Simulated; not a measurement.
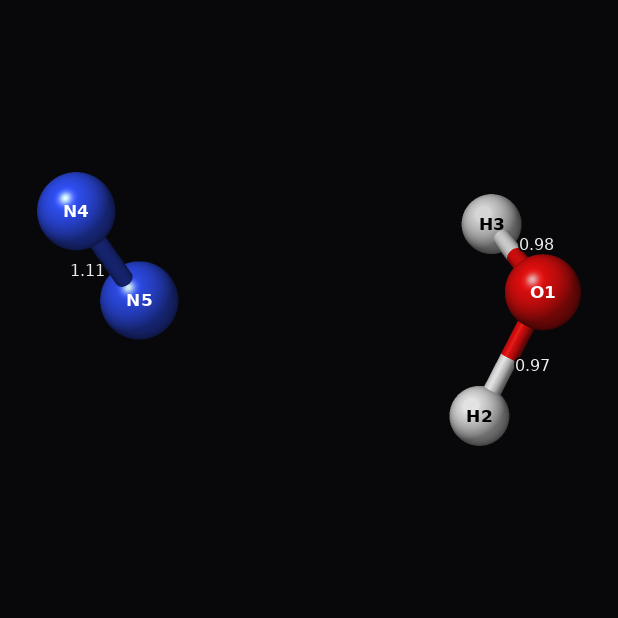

The numbers beside the sticks are distances in Å. Sticks don't show bond order. Computed geometry: PBE-D4/def2-SVP optimisation. No frequency run is at hand to confirm it as a minimum.

### Which of the marked bonds are single, double, triple or aromatic?

O1–H2 single; O1–H3 single; N4–N5 triple.

### Write the SMILES.

N#N.O

Timing: the run behind this (5 atoms in its input) took 5.5 s of wall time on 2 threads of Arm Neoverse V1. The host was shared, and the program was a development build.
